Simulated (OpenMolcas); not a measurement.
Excited-state calculation of SiCl (part 1 of 3)

- system: SiCl, multiplicity 2, SMILES [Si]Cl
- method: CASPT2/ANO-RCC-VDZ, DKH2 (OpenMolcas 26.06)

The geometry comes from this level: PBE0-D4/def2-TZVP.

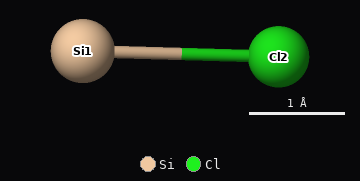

Figure 1. The structure (ball-and-stick view, seen at a tilt; atoms are numbered from 1 in the order of the input). Bond lengths as drawn: Cl–Si 2.07 Å.

Input:
```
* ClSi CASPT2

&GATEWAY
 COORD
 2
 angstrom
 Si       0.881810      -0.293660       0.452120
 Cl      -0.881810       0.293660      -0.452120
 BASIS
 ANO-RCC-VDZ
 GROUP
 NoSym

&SEWARD

&RASSCF
 FILEORB
 $CurrDir/step2.RasOrb
 SPIN
 2
 NACTEL
 11 0 0
 INACTIVE
 10
 RAS2
 8
 CIROOT
 4 4 1
 ORBLISTING
 Nothing

&CASPT2
 XMULTISTATE
 all
 DWMS
 10
 DWTYPE
 3
 SHIFT
 0.2
```

Command:
```bash
export MOLCAS_MEM=1860
pymolcas step10.inp > step10.log
```

What the program printed:
```
--- Start Module: gateway ---

                                              &GATEWAY

                       available to each process: 1.9 GB of memory, 1 thread

++    Symmetry information:
      ---------------------

                    Character Table for C1

                             E
                    a        1  x, y, xy, Rz, z, xz, Ry, yz, Rx, I
--

++    Basis set information:
      ----------------------

      Basis set label: SI.ANO-RCC...4S3P.

      Electronic valence basis set:
      ------------------
      Associated Effective Charge  14.000000 au
      Associated Actual Charge     14.000000 au
      Nuclear Model: Point charge

      Shell  nPrim  nBasis  Cartesian Spherical Contaminant
         s      17       4        X
         p      12       3        X

      Basis set label: CL.ANO-RCC...4S3P.

      Electronic valence basis set:
      ------------------
      Associated Effective Charge  17.000000 au
      Associated Actual Charge     17.000000 au
      Nuclear Model: Point charge

      Shell  nPrim  nBasis  Cartesian Spherical Contaminant
         s      17       4        X
         p      12       3        X
--

++    Molecular structure info:
      -------------------------

                    ************************************************
                    **** Cartesian Coordinates / bohr, angstrom ****
                    ************************************************

     Center  Label                x              y              z                     x              y              z
        1      SI1              1.666379      -0.554937       0.854383              0.881810      -0.293660       0.452120
        2      CL2             -1.666379       0.554937      -0.854383             -0.881810       0.293660      -0.452120
--

            Nuclear Potential Energy             60.92761398 au

--- Stop Module: gateway /rc=_RC_ALL_IS_WELL_ ---

--- Start Module: seward ---

                                              &SEWARD

                       available to each process: 1.9 GB of memory, 1 thread

               SEWARD will generate:
                  Multipole Moment integrals up to order  2
                  Kinetic Energy integrals
                  Nuclear Attraction integrals (point charge)
                  One-Electron Hamiltonian integrals
                  Velocity integrals
                  Relativistic Douglas-Kroll-Hess integrals:
                    - Parametrization         : EXP
                    - DKH order of Hamiltonian: 2
                    - DKH order of Properties : 0
                         - multipole moment operators
                         - electric potential operators
                         - contact operators
                  Orbital angular momentum around ( -0.1851   0.0616  -0.0949 )
                  Velocity quadrupole around ( -0.1851   0.0616  -0.0949 )
                  Atomic mean-field integrals
                  Two-Electron Repulsion integrals

                   Integrals are discarded if absolute value <: 1.00E-14
                   Integral cutoff threshold is set to       <: 1.00E-16

            Nuclear Potential Energy             60.92761398 au

      Basis set specifications :
      Symmetry species         a
      Basis functions           26

--- Stop Module: seward /rc=_RC_ALL_IS_WELL_ ---
--- Module seward spent 1 second ---

--- Start Module: rasscf ---

                                              &RASSCF

                       available to each process: 1.9 GB of memory, 1 thread

      Header of the ONEINT file:
      --------------------------

      OrdInt status: non-squared

      Cartesian coordinates in angstrom:
      -----------------------------------------------------
      No.  Label        X            Y            Z
      -----------------------------------------------------
       1   SI1        0.88181000  -0.29366000   0.45212000
       2   CL2       -0.88181000   0.29366000  -0.45212000
      -----------------------------------------------------
      Nuclear repulsion energy =   60.92761398

++    Wave function specifications:
      -----------------------------

      Number of closed shell electrons          20
      Number of electrons in active shells      11
      Max number of holes in RAS1 space          0
      Max nr of electrons in RAS3 space          0
      Number of inactive orbitals               10
      Number of active orbitals                  8
      Number of secondary orbitals               8
      Spin quantum number                      0.5
      State symmetry                             1
--

++    Orbital specifications:
      -----------------------

      Symmetry species                           1
                                                 a
      Frozen orbitals                            0
      Inactive orbitals                         10
      Active orbitals                            8
      RAS1 orbitals                              0
      RAS2 orbitals                              8
      RAS3 orbitals                              0
      Secondary orbitals                         8
      Deleted orbitals                           0
      Number of basis functions                 26
--

++    CI expansion specifications:
      ----------------------------

      Number of CSFs                          1008
      Number of determinants                  1568
      Number of root(s) required                 4
      Root chosen for geometry opt.              4
      CI roots used                              1     2     3     4
      weights                                0.250 0.250 0.250 0.250
      highest root included in the CI            4
      max. size of the explicit Hamiltonian    200
--

++    Optimization specifications:
      ----------------------------

      RASSCF algorithm: Conventional
      Maximum number of macro iterations       200
      Maximum number of SX iterations          100
      Threshold for RASSCF energy            1.000E-08
      Threshold for max MO rotation          1.000E-01
      Threshold for max BLB element          1.000E-04
      Level shift parameter                  5.000E-01
      Make Quasi-Newton update
--

      The MO-coefficients are taken from the file:
      step2.RasOrb
      Title: RASSCF average (pseudo-natural) orbitals

      Total molecular charge    0.00

      ************************************************************************************************************************
      *                                            Wave function control section                                             *
      ************************************************************************************************************************

                                         RASSCF iterations: Energy and convergence statistics
                                         ----------------------------------------------------

          iter iter root      energy       change     param      element    value   shift minimum  type update hh:mm:ss
 Nr of preliminary CI iterations:   5
        1   1   14    0  -750.36121912    0.00E+00   1.64E-02   14  25 1  8.25E-03*  0.23   0.00    SX    NO    0:00:00
        2   1   12    0  -750.36174951   -5.30E-04* -6.04E-03   17  20 1  1.97E-03*  0.23   0.00    SX    NO    0:00:00
        3   1   10    0  -750.36180877   -5.93E-05* -3.02E-03   17  20 1  7.83E-04*  0.23   0.00    SX    NO    0:00:00
        4   5   11    0  -750.36185795   -4.92E-05*  2.88E-03   14  25 1  1.44E-03*  0.23   0.00    SX    NO    0:00:00
        5   4    9    0  -750.36186933   -1.14E-05*  1.75E-03   14  25 1  3.48E-04*  0.22   1.61    LS   YES    0:00:00
        6   4    9    0  -750.36187125   -1.92E-06*  8.13E-04   11  26 1 -5.71E-04*  0.22   1.01    QN   YES    0:00:00
        7   3    8    0  -750.36187175   -5.00E-07*  4.95E-04   11  26 1 -1.11E-04*  0.22   1.35    QN   YES    0:00:00
        8   3    5    0  -750.36187181   -5.73E-08*  1.12E-04   11  26 1  2.26E-05   0.22   1.10    QN   YES    0:00:00
        9   1    5    0  -750.36187181   -3.03E-09   2.99E-05   11  26 1  1.36E-05   0.22   1.29    QN   YES    0:00:00
      Convergence after  9 iterations
       10   1    5    0  -750.36187181   -3.39E-10   2.99E-05   12  22 1  9.33E-07   0.22   1.29    QN   YES    0:00:00

      ************************************************************************************************************************
                                                      Wave function printout:
                       occupation of active orbitals, and spin coupling of open shells (u,d: Spin up or down)
      ************************************************************************************************************************

      Note: transformation to natural orbitals
      has been made, which may change the order of the CSFs.

      printout of CI-coefficients larger than  0.05 for root  1
      energy=    -750.440798
      conf/sym  11111111     Coeff  Weight
             1  22222u00  -0.97404 0.94876
             3  222220u0   0.09294 0.00864
             8  22220u20  -0.10036 0.01007
            19  22220u02  -0.08064 0.00650
            97  2u22du20   0.07310 0.00534

      printout of CI-coefficients larger than  0.05 for root  2
      energy=    -750.440798
      conf/sym  11111111     Coeff  Weight
             1  22222u00   0.09294 0.00864
             3  222220u0   0.97404 0.94876
             5  222202u0  -0.10036 0.01007
            20  222200u2   0.08064 0.00650
            93  2u22d2u0   0.07310 0.00534

      printout of CI-coefficients larger than  0.05 for root  3
      energy=    -750.302711
      conf/sym  11111111     Coeff  Weight
             2  2222u200   0.11691 0.01367
             7  2222u020   0.11691 0.01367
             9  2222200u  -0.94911 0.90081
            11  2222020u   0.09860 0.00972
            14  2222002u   0.09860 0.00972
            32  222u20du  -0.06964 0.00485
            65  22u22d0u  -0.06964 0.00485
           101  2u22d20u  -0.06984 0.00488
           106  2u22d02u  -0.06984 0.00488
           364  22uu2ddu  -0.06669 0.00445

      printout of CI-coefficients larger than  0.05 for root  4
      energy=    -750.263180
      conf/sym  11111111     Coeff  Weight
             2  2222u200   0.69338 0.48078
             7  2222u020  -0.69338 0.48078
           101  2u22d20u  -0.06689 0.00447
           106  2u22d02u   0.06689 0.00447

      Natural orbitals and occupation numbers for root  1
      sym 1:   1.999780   1.986017   1.995374   1.986351   1.950524   1.004346   0.047797   0.029811

      Natural orbitals and occupation numbers for root  2
      sym 1:   1.999780   1.986017   1.986351   1.995374   1.950524   0.047797   1.004346   0.029811

      Natural orbitals and occupation numbers for root  3
      sym 1:   1.999881   1.991287   1.978556   1.978556   1.900813   0.086083   0.086083   0.978742

      Natural orbitals and occupation numbers for root  4
      sym 1:   1.998971   1.970279   1.993199   1.993199   1.007685   1.005225   1.005225   0.026218

      ************************************************************************************************************************
      *                                                    Final results                                                     *
      ************************************************************************************************************************

++    Final optimization conditions:
      ------------------------------

      Average CI energy                            -750.36187181
      RASSCF energy for state  4                   -750.26318015
      Super-CI energy                                -0.00000000
      RASSCF energy change                            0.00000000
      Max change in MO coefficients               2.747E-05
      Max non-diagonal density matrix element     2.994E-05
      Maximum BLB matrix element                  9.330E-07
      (orbital pair  12,  22 in symmetry   1)
      Norm of electronic gradient            6.004E-02
--

      Final state energy(ies):
      ------------------------

::    RASSCF root number  1 Total energy:   -750.44079811
::    RASSCF root number  2 Total energy:   -750.44079811
::    RASSCF root number  3 Total energy:   -750.30271089
::    RASSCF root number  4 Total energy:   -750.26318015
      Von Neumann Entropy (Root   1) =  0.77682

      Mulliken population analysis for root number:  1
      -----------------------------------------------

++    Molecular charges:
      ------------------

      Mulliken charges per centre
      ---------------------------

                SI1     CL2
      Total   13.6712 17.3288

      N-E      0.3288 -0.3288

      Total electronic charge=   31.000000

      Total            charge=   -0.000000
--

      Expectation values of various properties for root number:  1
      -----------------------------------------------------------

++    Molecular properties:
      ---------------------

      Charge (e):
                      =   -0.0000
      Dipole Moment (debye):
      Origin of the operator (angstrom)=   -0.0980    0.0326   -0.0502
                   X=  1.5397E+00               Y= -5.1275E-01               Z=  7.8943E-01           Total=  1.8047E+00
      Quadrupole Moment (debye*angstrom):
      Origin of the operator (angstrom)=   -0.0980    0.0326   -0.0502
                  XX= -2.7591E+01              XY=  8.5942E-01              XZ= -1.9367E+00              YY= -2.7728E+01
                  YZ= -9.3464E-01              ZZ= -2.5700E+01
      In traceless form (debye*angstrom)
                  XX= -8.7679E-01              XY=  1.2891E+00              XZ= -2.9050E+00              YY= -1.0830E+00
                  YZ= -1.4020E+00              ZZ=  1.9597E+00
--

      Mulliken spin population analysis for root number:  1
      ---------------------------------------------------

++    Molecular charges:
      ------------------

      Mulliken spin population per centre
      ---------------------------

                SI1     CL2
      Total    0.9916  0.0084

      Total electronic spin=    1.000000
--

      LoProp population analysis for root number:  1
      -----------------------------------------------

++    LoProp analysis:
      ----------------

++    Static properties:
      ------------------

      LoProp Charges per center
```

The OpenMolcas run behind this (2 atoms in its input) needed 8.7 s of wall time on one thread of AMD EPYC 7R43 (Zen 3). The host was shared, so the time is rough.
